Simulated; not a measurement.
Redistribution: C2H2ClF + C2H2F2 → C2H3F + C2HClF2

Species: C2H2ClF `F/C=C/Cl`, singlet; C2H2F2 (1,2-difluoroethene) `F/C=C/F`, singlet; C2H3F `C=CF`, singlet; C2HClF2 `F/C=C(\F)Cl`, singlet. The partners trade Cl for H; both sit on C, so the bond types are kept.

Shapes, held fixed at every level: PBE0-D4/def2-TZVP. Programs: an electronic-structure code. The zero-point and thermal change to 298 K, harmonic and unscaled (PBE0-D4/def2-TZVP), is -0.7 kJ/mol.

| level | kind | ΔH(298 K) (kJ/mol) | less CCSD(T)/CBS estimate | core time (sum over the molecules) |
| --- | --- | --- | --- | --- |
| HF/def2-SVP | Hartree–Fock | +2.6 | +10.6 | – |
| PBE-D4/def2-TZVPP | GGA | -11.3 | -3.3 | 8.8 s |
| r2SCAN-D4/def2-TZVPP | meta-GGA | -13.2 | -5.2 | 17 s |
| wB97X-V/def2-TZVPP | range-separated hybrid | -8.3 | -0.3 | 25 s |
| B2PLYP/def2-TZVPP | double hybrid | -7.7 | +0.3 | 16 s |
| CCSD/def2-SVP | coupled cluster or CI | -4.0 | +4.0 | – |
| CCSD(T)/CBS estimate | coupled cluster or CI | -8.0 | 0.0 | 3.4 min |

The highest level, CCSD(T)/CBS estimate, gives ΔH(298 K) = -8.0 kJ/mol; the levels span -13.2 to +2.6. They disagree on the sign: 1 of 7 are positive. The column of differences is taken from that level and isn't an error. No measured value is set beside it here. The CBS estimate extrapolates MP2 from def2-TZVPP and def2-QZVPP and adds CCSD(T) − MP2 in the triple-zeta set, cores frozen. Core time is wall time times threads, on shared x86 and Arm servers, and rough.

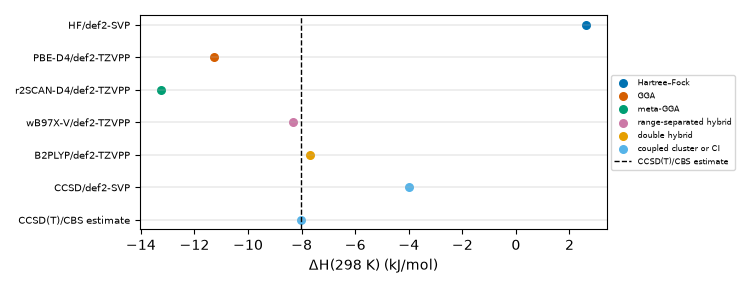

The values of the table, level by level.

Timing: 24 of the runs behind this (inputs of 6 atoms) needed 0.55 to 45 s of wall time each (median 1.6 s), on 2 to 4 threads of Intel Xeon Platinum 8488C (where recorded). Among them: CCSD(T)/def2-SVP single point (4 runs), 0.6 to 1.5 s each; PBE0-D4/def2-TZVP vibrational analysis (4 runs), 17 to 45 s each. This isn't a like-for-like benchmark. Some hosts were shared with other jobs. The program was a development build.
